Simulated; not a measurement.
## Run report: SiNH₃OF, geometry relaxation

System: SiNH₃OF, multiplicity 2.
Method: wB97X-V/def2-SVP, UKS.

Figures and captions count atoms from 1; the log counts them from 0 in places.

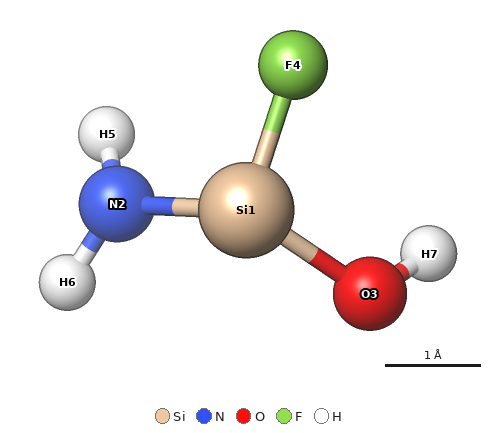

The starting structure (ball-and-stick view, seen at a tilt; atoms are numbered from 1 in the order of the input). Bond lengths as drawn: F–Si 1.60 Å, H–N 1.01 Å, H–O 0.96 Å, N–Si 1.69 Å and O–Si 1.64 Å.

### Input
```yaml
basis:
  gaussian:
    orbitals: def2-SVP
crystal:
  periodic: [false, false, false]
  atoms:
    - {symbol: Si, position_ang: [0.063400, -0.096400, -0.298300]}
    - {symbol: N, position_ang: [-0.488700, -1.065100, 0.977800]}
    - {symbol: O, position_ang: [1.671000, 0.022600, -0.585100]}
    - {symbol: F, position_ang: [-0.553900, -0.827100, -1.586600]}
    - {symbol: H, position_ang: [-0.741200, -2.027100, 0.831100]}
    - {symbol: H, position_ang: [-0.238900, -0.873700, 1.932500]}
    - {symbol: H, position_ang: [2.068800, -0.674900, -1.106900]}
total_charge: 0
magnetization:
  spin_polarized: true
  initial_magnetization: 1
hamiltonian:
  xc: {name: wB97X-V}
relax: {}
```

Hardware: 1 thread of Arm Neoverse V2, 24 GiB of memory available, shared host.

Run as:
```bash
dft run in.yaml --threads 1 --pin off --max-ram 3480MiB --events-out events.jsonl --progress --plain --runs-dir runs
```

### The program's output
```
The last accepted step is kept in runs//last_step.txt (removed where the run ends without a failure and the disk answers)
Functional definition: wB97X-V
  name "wB97X-V"
  parameter omega = 0.3/bohr
  parameter cx = 0.167
  parameter cx1 = 0.603
  parameter cx2 = 1.194
  parameter css0 = 0.556
  parameter css1 = -0.257
  parameter cos0 = 1.219
  parameter cos1 = -1.850
  parameter b = 6.0
  parameter c = 0.01
  exchange = spin_sum(e_x_unif_sr(omega)*poly(b97_u_x, 1 - cx, cx1, cx2)) + cx*exact_x_sr(omega) + exact_x_lr(omega)
  correlation = spin_sum(e_c_pw_same_spin*poly(b97_u_same, css0, css1))
      + integral(e_c_pw_opposite_spin*poly(b97_u_opposite, cos0, cos1)) + vv10(b, c)
773 factors; integrals over basis functions are off by at most 3.5e-4 eV
240 factors; integrals over basis functions are off by at most 4.7e-7 eV
mean field evaluation 1: about -14164.9874 eV, gradient 4.2e1 eV
mean field evaluation 2: about -14166.1234 eV, gradient 3.9e1 eV
mean field evaluation 4: about -14171.3801 eV, gradient 1.4e0 eV
mean field evaluation 8: about -14171.3980 eV, gradient 4.3e-2 eV
mean field evaluation 16: about -14171.3980 eV, gradient 7.6e-5 eV
mean field -14171.39796269 eV, -520.7892694101 hartree, gradient 7.6e-5 eV, S^2 0.751112; 0 other end points of the search recorded, 0 dependent functions left out
the calculation of the forces begins
reference -14171.39796233 eV, -520.7892693970 hartree; 21, 20 occupied and 54, 55 virtual orbitals, 773 factors
relax step   1: F+E_penalty+E_count = -14171.39796269 eV  Δ(F+E_penalty+E_count) = +0.000e0 eV  max|allowed force component| = 9.252e-1 eV/Å  Δτ_max = 0.0000 Å  (28 SCF iters, accepted)
these checks for a lower state are left out or cut short: starts, cluster_reference, orbital_swaps, neighbouring_geometries, increment
773 factors; integrals over basis functions are off by at most 3.8e-4 eV
240 factors; integrals over basis functions are off by at most 4.8e-7 eV
mean field -14171.43929828 eV, -520.7907884652 hartree, gradient 3.0e-5 eV, S^2 0.751215; 0 other end points of the search recorded, 0 dependent functions left out
[... from here on the field's lines of each further geometry are left out, up to the last ...]
relax step   2: F+E_penalty+E_count = -14171.43929828 eV  Δ(F+E_penalty+E_count) = -4.134e-2 eV  max|allowed force component| = 4.907e-1 eV/Å  Δτ_max = 0.0321 Å  (31 SCF iters, accepted)
relax step   3: F+E_penalty+E_count = -14171.46130685 eV  Δ(F+E_penalty+E_count) = -2.201e-2 eV  max|allowed force component| = 3.748e-1 eV/Å  Δτ_max = 0.0713 Å  (34 SCF iters, accepted)
relax step   4: F+E_penalty+E_count = -14171.50603136 eV  Δ(F+E_penalty+E_count) = -4.472e-2 eV  max|allowed force component| = 2.547e-1 eV/Å  Δτ_max = 0.2000 Å  (35 SCF iters, accepted)
relax step   5: F+E_penalty+E_count = -14171.51971252 eV  Δ(F+E_penalty+E_count) = -1.368e-2 eV  max|allowed force component| = 3.372e-1 eV/Å  Δτ_max = 0.0751 Å  (32 SCF iters, accepted)
relax step   6: F+E_penalty+E_count = -14171.51724840 eV  Δ(F+E_penalty+E_count) = +2.464e-3 eV  max|allowed force component| = 9.610e-1 eV/Å  Δτ_max = 0.1078 Å  (34 SCF iters, rejected (line search))
relax step   7: F+E_penalty+E_count = -14171.53348538 eV  Δ(F+E_penalty+E_count) = -1.377e-2 eV  max|allowed force component| = 1.996e-1 eV/Å  Δτ_max = 0.0517 Å  (29 SCF iters, accepted)
relax step   8: F+E_penalty+E_count = -14171.53817500 eV  Δ(F+E_penalty+E_count) = -4.690e-3 eV  max|allowed force component| = 3.565e-1 eV/Å  Δτ_max = 0.0760 Å  (33 SCF iters, accepted)
relax step   9: F+E_penalty+E_count = -14171.54540193 eV  Δ(F+E_penalty+E_count) = -7.227e-3 eV  max|allowed force component| = 1.679e-1 eV/Å  Δτ_max = 0.1500 Å  (33 SCF iters, accepted)
relax step  10: F+E_penalty+E_count = -14171.54535326 eV  Δ(F+E_penalty+E_count) = +4.867e-5 eV  max|allowed force component| = 1.478e-1 eV/Å  Δτ_max = 0.0184 Å  (30 SCF iters, rejected (line search))
relax step  11: F+E_penalty+E_count = -14171.54737821 eV  Δ(F+E_penalty+E_count) = -1.976e-3 eV  max|allowed force component| = 4.708e-2 eV/Å  Δτ_max = 0.0090 Å  (31 SCF iters, accepted)
relax step  12: F+E_penalty+E_count = -14171.54759971 eV  Δ(F+E_penalty+E_count) = -2.215e-4 eV  max|allowed force component| = 2.424e-1 eV/Å  Δτ_max = 0.0273 Å  (31 SCF iters, accepted)
relax step  13: F+E_penalty+E_count = -14171.54375814 eV  Δ(F+E_penalty+E_count) = +3.842e-3 eV  max|allowed force component| = 3.205e-1 eV/Å  Δτ_max = 0.0260 Å  (30 SCF iters, rejected (line search))
relax step  14: F+E_penalty+E_count = -14171.54848713 eV  Δ(F+E_penalty+E_count) = -8.874e-4 eV  max|allowed force component| = 8.676e-2 eV/Å  Δτ_max = 0.0127 Å  (31 SCF iters, accepted)
relax step  15: F+E_penalty+E_count = -14171.54850631 eV  Δ(F+E_penalty+E_count) = -1.918e-5 eV  max|allowed force component| = 6.356e-2 eV/Å  Δτ_max = 0.0040 Å  (28 SCF iters, accepted)
the calculation of the forces begins
reference -14171.54862557 eV, -520.7948061689 hartree; 21, 20 occupied and 54, 55 virtual orbitals, 773 factors
relax step  16: F+E_penalty+E_count = -14171.54862603 eV  Δ(F+E_penalty+E_count) = -1.197e-4 eV  max|allowed force component| = 4.491e-3 eV/Å  Δτ_max = 0.0023 Å  (27 SCF iters, accepted)
```

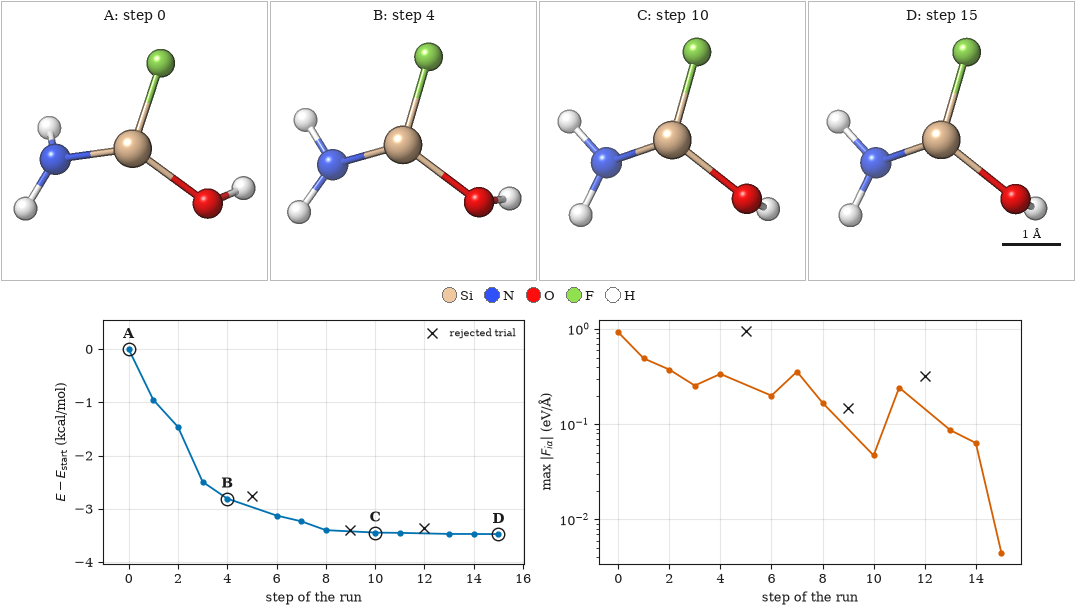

Frames of the relaxation (ball-and-stick view, seen at a tilt) above the curves, on which the letters mark them (the first geometry is step 0 here and step 1 in the log).

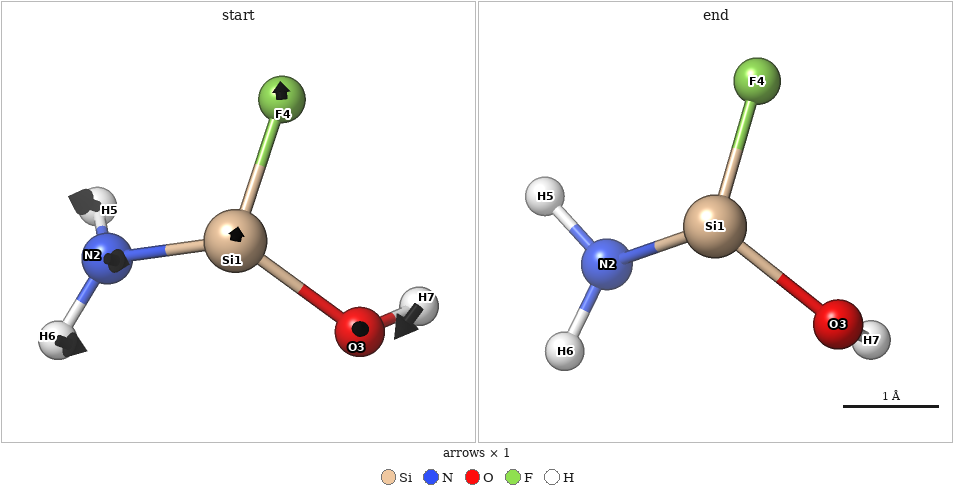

Before (left) and after (right) the relaxation, at one scale (ball-and-stick view, seen at a tilt). The black arrows give the displacements, at true length. The largest moves after the best rigid fit, 0.45 Å, are those of H5 and H7. By element the largest moves are H 0.45 Å, N 0.33 Å, F 0.19 Å, O 0.17 Å, Si 0.16 Å. Among the contacts that change: Si1–N2 1.695 → 1.730 Å, Si1–F4 1.605 → 1.634 Å, Si1–O3 1.637 → 1.658 Å, N2–H5 1.005 → 1.017 Å. Among the angles that change: N2–Si1–O3 119.6° → 109.7°, O3–Si1–F4 105.7° → 111.1°, Si1–N2–H5 121.3° → 118.6°. The energy falls by 3.47 kcal/mol in 15 geometry steps. Largest force component: 0.93 eV/Å at the start, 0.0045 eV/Å at the end. The line search rejected the trial steps at points 5, 9, 12 (counted from 0) and went back. (Atoms are counted from 1 in the order of the input.)

```
773 factors; integrals over basis functions are off by at most 3.9e-4 eV
240 factors; integrals over basis functions are off by at most 4.8e-7 eV
mean field -14171.54862603 eV, -520.7948061859 hartree, gradient 2.2e-5 eV, S^2 0.752052; 1 other end points of the search recorded, 0 dependent functions left out
the calculation of the forces begins
reference -14171.54862557 eV, -520.7948061689 hartree; 21, 20 occupied and 54, 55 virtual orbitals, 773 factors
Total energy: -14171.54862557 eV, -520.7948061689 hartree
Atom 0 at    -0.027468    -0.132047    -0.428486 Å, force    -0.003337    -0.001016    -0.004491 eV/Å
Atom 1 at    -0.233696    -1.242483     0.882531 Å, force    -0.001486    -0.000863     0.000932 eV/Å
Atom 2 at     1.588669     0.146451    -0.674630 Å, force     0.001195    -0.001752     0.000806 eV/Å
Atom 3 at    -0.689506    -0.913598    -1.701198 Å, force     0.000994     0.002487     0.000157 eV/Å
Atom 4 at    -1.098449    -1.775552     0.937635 Å, force     0.000992    -0.000478    -0.000153 eV/Å
Atom 5 at     0.090319    -0.984262     1.810925 Å, force     0.002171     0.000848     0.002098 eV/Å
Atom 6 at     2.150631    -0.640208    -0.662276 Å, force    -0.000529     0.000773     0.000650 eV/Å
Dipole moment:     0.014033    -0.228481     0.522064 e Å
```

### Trajectory as extended XYZ (Å, eV, eV/Å), 16 frames, from step=1 to step=16
```
7
Properties=species:S:1:pos:R:3:forces:R:3 step=1 energy=-14171.39796
Si    0.0634   -0.0964   -0.2983   -0.3463   0.9018   0.3367
N    -0.4887   -1.0651    0.9778    0.0709  -0.0338   0.3198
O     1.6710    0.0226   -0.5851    0.7014   0.3471   0.2039
F    -0.5539   -0.8271   -1.5866   -0.4723  -0.5039  -0.9252
H    -0.7412   -2.0271    0.8311   -0.2301  -0.4916  -0.0988
H    -0.2389   -0.8737    1.9325    0.0407   0.0896   0.4297
H     2.0688   -0.6749   -1.1069    0.2358  -0.3092  -0.2662
7
Properties=species:S:1:pos:R:3:forces:R:3 step=2 energy=-14171.43930
Si    0.0627   -0.0948   -0.3040   -0.2218   0.4679   0.2086
N    -0.4762   -1.0731    0.9864    0.1150  -0.1880   0.2359
O     1.6825    0.0303   -0.5879    0.4397   0.0786   0.0577
F    -0.5618   -0.8324   -1.6016   -0.2571  -0.2897  -0.4907
H    -0.7716   -2.0332    0.8395   -0.0948  -0.0226  -0.0167
H    -0.2435   -0.8740    1.9516   -0.0297   0.0101   0.0665
H     2.0884   -0.6646   -1.1194    0.0486  -0.0563  -0.0613
7
Properties=species:S:1:pos:R:3:forces:R:3 step=3 energy=-14171.46131
Si    0.0623   -0.0949   -0.3113   -0.0380  -0.0573  -0.0463
N    -0.4416   -1.0907    0.9965    0.0593  -0.3133  -0.0201
O     1.6978    0.0455   -0.5909   -0.0088  -0.0365   0.0217
F    -0.5684   -0.8557   -1.6167    0.0203   0.0054   0.0619
H    -0.8412   -2.0220    0.8501    0.0718   0.3748   0.0432
H    -0.2409   -0.8839    1.9704   -0.0432  -0.0179  -0.1043
H     2.1125   -0.6400   -1.1336   -0.0615   0.0448   0.0438
7
Properties=species:S:1:pos:R:3:forces:R:3 step=4 energy=-14171.50603
Si    0.0333   -0.1001   -0.3514    0.2328  -0.0520   0.0315
N    -0.2815   -1.1656    0.9644   -0.1395  -0.2547  -0.1544
O     1.6654    0.1156   -0.6135   -0.0964  -0.1398  -0.2237
F    -0.6285   -0.9276   -1.6005    0.0976   0.0748  -0.0100
H    -0.9855   -1.8873    0.8183   -0.0089   0.1022   0.1082
H    -0.1603   -0.9327    1.9413    0.0451   0.0735   0.0895
H     2.1376   -0.6440   -0.9943   -0.1306   0.1959   0.1589
7
Properties=species:S:1:pos:R:3:forces:R:3 step=5 energy=-14171.51971
Si    0.0389   -0.1362   -0.3561   -0.1089   0.3372  -0.1892
N    -0.2823   -1.1950    0.9614    0.0440  -0.2626  -0.0901
O     1.6517    0.1369   -0.6506   -0.1288  -0.0928   0.0350
F    -0.6298   -0.9112   -1.6372    0.1229  -0.0158   0.1698
H    -1.0399   -1.8658    0.8655   -0.0455   0.0132   0.0292
H    -0.1204   -0.9431    1.9295    0.0517   0.0643   0.0322
H     2.1623   -0.6272   -0.9480    0.0647  -0.0435   0.0130
7
Properties=species:S:1:pos:R:3:forces:R:3 step=6 energy=-14171.51725 accepted=F
Si    0.0155   -0.1331   -0.3755   -0.0084   0.0941  -0.1854
N    -0.2405   -1.2312    0.9334   -0.9528  -0.7092  -0.0329
O     1.6229    0.1653   -0.6681    0.2616  -0.5446  -0.0485
F    -0.6319   -0.9435   -1.6436    0.0339   0.0518   0.0793
H    -1.1194   -1.7945    0.8803    0.9610   0.5895   0.1071
H    -0.0346   -0.9799    1.8969    0.0232   0.0376  -0.0528
H     2.1685   -0.6248   -0.8589   -0.3186   0.4808   0.1332
7
Properties=species:S:1:pos:R:3:forces:R:3 step=7 energy=-14171.53348
Si    0.0206   -0.1211   -0.3667    0.0106   0.0322  -0.0852
N    -0.2608   -1.2112    0.9430   -0.1214  -0.1996  -0.0057
O     1.6336    0.1450   -0.6551    0.0194  -0.0972   0.0029
F    -0.6253   -0.9242   -1.6377   -0.0011   0.0175   0.0329
H    -1.0639   -1.8379    0.8695    0.1243   0.1337   0.0460
H    -0.0768   -0.9560    1.9093    0.0213   0.0226  -0.0505
H     2.1531   -0.6363   -0.8979   -0.0531   0.0908   0.0597
7
Properties=species:S:1:pos:R:3:forces:R:3 step=8 energy=-14171.53817
Si    0.0026   -0.1242   -0.3846   -0.0054  -0.0648  -0.0673
N    -0.2447   -1.2335    0.9218   -0.3206  -0.2160   0.0113
O     1.6125    0.1564   -0.6659    0.2179  -0.2794   0.0011
F    -0.6339   -0.9287   -1.6578   -0.0448   0.0263   0.0088
H    -1.0998   -1.8025    0.8953    0.3565   0.2406   0.0390
H    -0.0122   -0.9726    1.8777   -0.0023  -0.0028  -0.0694
H     2.1560   -0.6367   -0.8220   -0.2014   0.2962   0.0765
7
Properties=species:S:1:pos:R:3:forces:R:3 step=9 energy=-14171.54540
Si   -0.0264   -0.1357   -0.4282    0.1466   0.0958   0.1090
N    -0.2451   -1.2375    0.8841    0.0595  -0.0218   0.1220
O     1.5904    0.1366   -0.6785    0.0580  -0.0310  -0.0115
F    -0.7017   -0.9109   -1.6900   -0.0650  -0.0889  -0.1679
H    -1.1004   -1.7835    0.9373   -0.0503  -0.0124  -0.0259
H     0.0771   -0.9840    1.8152    0.0031   0.0007  -0.0391
H     2.1864   -0.6268   -0.6754   -0.1518   0.0576   0.0133
7
Properties=species:S:1:pos:R:3:forces:R:3 step=10 energy=-14171.54535 accepted=F
Si   -0.0264   -0.1353   -0.4288    0.0289  -0.0213  -0.1430
N    -0.2384   -1.2405    0.8807    0.0564  -0.0161   0.1478
O     1.5914    0.1337   -0.6793    0.0261  -0.0272  -0.0298
F    -0.7182   -0.9067   -1.6969    0.0904   0.0551   0.0850
H    -1.0925   -1.7877    0.9360   -0.0588  -0.0183  -0.0246
H     0.0780   -0.9754    1.8110    0.0008  -0.0192  -0.0463
H     2.1865   -0.6298   -0.6583   -0.1438   0.0469   0.0109
7
Properties=species:S:1:pos:R:3:forces:R:3 step=11 energy=-14171.54738
Si   -0.0236   -0.1348   -0.4265    0.0034  -0.0113   0.0056
N    -0.2416   -1.2399    0.8865    0.0105  -0.0176   0.0109
O     1.5915    0.1395   -0.6784    0.0044   0.0429  -0.0084
F    -0.6997   -0.9123   -1.6944    0.0174  -0.0013  -0.0072
H    -1.1013   -1.7820    0.9359    0.0053   0.0166  -0.0124
H     0.0775   -0.9835    1.8169    0.0061   0.0031   0.0022
H     2.1777   -0.6287   -0.6755   -0.0471  -0.0322   0.0094
7
Properties=species:S:1:pos:R:3:forces:R:3 step=12 energy=-14171.54760
Si   -0.0301   -0.1309   -0.4240    0.2424  -0.0141  -0.0342
N    -0.2322   -1.2454    0.8850   -0.0131   0.0296  -0.0232
O     1.5923    0.1476   -0.6730   -0.2187   0.0481   0.0299
F    -0.6849   -0.9172   -1.6971   -0.0194   0.0099  -0.0097
H    -1.1007   -1.7725    0.9333   -0.0118  -0.0215   0.0195
H     0.0836   -0.9842    1.8152    0.0042  -0.0006   0.0125
H     2.1524   -0.6391   -0.6749    0.0163  -0.0514   0.0052
7
Properties=species:S:1:pos:R:3:forces:R:3 step=13 energy=-14171.54376 accepted=F
Si   -0.0204   -0.1455   -0.4327   -0.2064   0.3205   0.0440
N    -0.2327   -1.2440    0.8824    0.0219  -0.0947   0.0271
O     1.5916    0.1592   -0.6689    0.0234  -0.1668  -0.0076
F    -0.6864   -0.9133   -1.7090    0.0362  -0.0850  -0.0321
H    -1.1025   -1.7681    0.9432    0.0103  -0.0082  -0.0033
H     0.0988   -0.9870    1.8087    0.0047   0.0052  -0.0150
H     2.1321   -0.6431   -0.6592    0.1098   0.0291  -0.0131
7
Properties=species:S:1:pos:R:3:forces:R:3 step=14 energy=-14171.54849
Si   -0.0277   -0.1303   -0.4284   -0.0421  -0.0358  -0.0215
N    -0.2335   -1.2412    0.8822   -0.0153  -0.0069   0.0054
O     1.5877    0.1467   -0.6726    0.0868  -0.0569  -0.0093
F    -0.6891   -0.9147   -1.7010    0.0116   0.0221   0.0207
H    -1.0975   -1.7761    0.9364    0.0118   0.0077   0.0029
H     0.0912   -0.9841    1.8107   -0.0013  -0.0007   0.0009
H     2.1496   -0.6420   -0.6628   -0.0515   0.0705   0.0009
7
Properties=species:S:1:pos:R:3:forces:R:3 step=15 energy=-14171.54851
Si   -0.0260   -0.1338   -0.4286   -0.0230   0.0295   0.0003
N    -0.2352   -1.2424    0.8831    0.0636   0.0267   0.0105
O     1.5895    0.1470   -0.6760   -0.0230   0.0105   0.0056
F    -0.6900   -0.9136   -1.7011    0.0051  -0.0063  -0.0030
H    -1.0989   -1.7746    0.9381   -0.0511  -0.0329  -0.0018
H     0.0895   -0.9857    1.8119    0.0010   0.0012  -0.0110
H     2.1516   -0.6386   -0.6629    0.0276  -0.0288  -0.0005
7
Properties=species:S:1:pos:R:3:forces:R:3 step=16 energy=-14171.54863
Si   -0.0275   -0.1320   -0.4285   -0.0033  -0.0010  -0.0045
N    -0.2337   -1.2425    0.8825   -0.0015  -0.0009   0.0009
O     1.5887    0.1465   -0.6746    0.0012  -0.0018   0.0008
F    -0.6895   -0.9136   -1.7012    0.0010   0.0025   0.0002
H    -1.0984   -1.7756    0.9376    0.0010  -0.0005  -0.0002
H     0.0903   -0.9843    1.8109    0.0022   0.0008   0.0021
H     2.1506   -0.6402   -0.6623   -0.0005   0.0008   0.0006
```

### Summary

| quantity | value |
| --- | --- |
| outcome | converged |
| total energy | −520.794806 hartree |
| basis functions | 75 |
| largest force | 0.006 eV/Å |
| ⟨S²⟩ | 0.752 |
| SCF solution under orbital rotations | stable |
| dipole moment | 2.74 D |
| wall time | 2.9 min |
| peak memory | 0.29 GiB |
